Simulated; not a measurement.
# CH6FGeNO: single-point calculation

CH6FGeNO, SMILES [OH][GeH2][NH]CF, set up with RKS HSE06/def2-TZVP.

The geometry comes from this level: PBE0-D4/def2-TZVP.

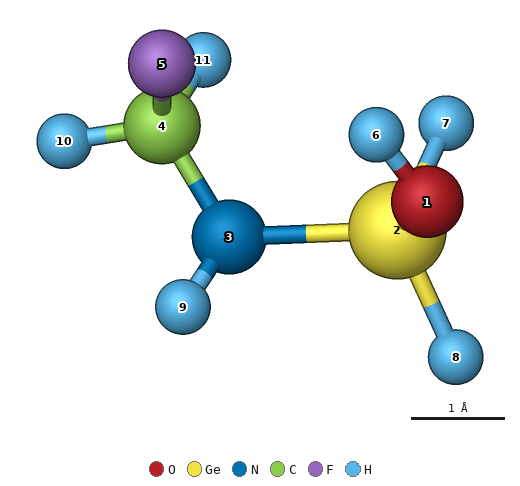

Fig. 1: The structure (ball-and-stick view, seen at a tilt; atoms are numbered from 1 in the order of the input). Sticks mark near contacts.

**The input**
```yaml
crystal:
  periodic: [true, true, true]
  atoms:
    - {symbol: O, position_ang: [-1.352097, 1.304474, -1.235172]}
    - {symbol: Ge, position_ang: [-1.312861, -0.175227, -0.252161]}
    - {symbol: N, position_ang: [0.393800, -0.866172, -0.133536]}
    - {symbol: C, position_ang: [1.316743, -0.225329, 0.702244]}
    - {symbol: F, position_ang: [1.597612, 1.100359, 0.292377]}
    - {symbol: H, position_ang: [-0.644563, 1.904041, -0.980717]}
    - {symbol: H, position_ang: [-1.723165, 0.114762, 1.201247]}
    - {symbol: H, position_ang: [-2.210205, -1.164022, -0.996502]}
    - {symbol: H, position_ang: [0.797938, -1.173019, -1.007180]}
    - {symbol: H, position_ang: [2.278984, -0.741808, 0.712170]}
    - {symbol: H, position_ang: [0.923213, -0.134959, 1.717830]}
basis:
  gaussian: {orbitals: def2-TZVP}
hamiltonian: {xc: {name: HSE06}}
accuracy: high
scf: {lower_state_search: off}
output: {forces: true}
```

Run as:
```bash
dft run in.yaml --threads 4 --pin off --events-out ev --progress --plain --max-ram 10444MiB
```

**The program's output**
```
Error: YAML parse error: error: line 2 column 3: crystal: missing field `lattice` (a structure is typed as `lattice` and `atoms`, a molecule's as `atoms` in Å alone, or read from a run's directory, `checkpoint`)
 --> <input>:2:3
  |
1 | crystal:
2 |   periodic: [true, true, true]
  |   ^ crystal: missing field `lattice` (a structure is typed as `lattice` and `atoms`, a molecule's as `atoms` in Å alone, or read from a run's directory, `checkpoint`)
3 |   atoms:
4 |     - {symbol: O, position_ang: [-1.352097, 1.304474, -1.235172]}
  |
```

**What the run reported**

```csv
quantity,value
outcome,refused by the program
hardware,"4 threads of Arm Neoverse V1, 23 GiB of memory available, shared host"
```

This input holds a deliberate fault: periodic. The program refused the input: “YAML parse error: error: line 2 column 3: crystal: missing field `lattice` (a structure is typed as `lattice` and `atoms`, a molecule's as `atoms` in Å alone, or read from a run's directory, `checkpoint`) --> <input>:2:3 | 1 | crystal: 2 | periodic: [true, true, true] | ^ crystal: missing field `lattice` (a structure …”

Timing: the run behind this (11 atoms in its input) lasted 0.05 s of wall time on 4 threads of Arm Neoverse V1. The machine was shared with other jobs. The program was a development build.
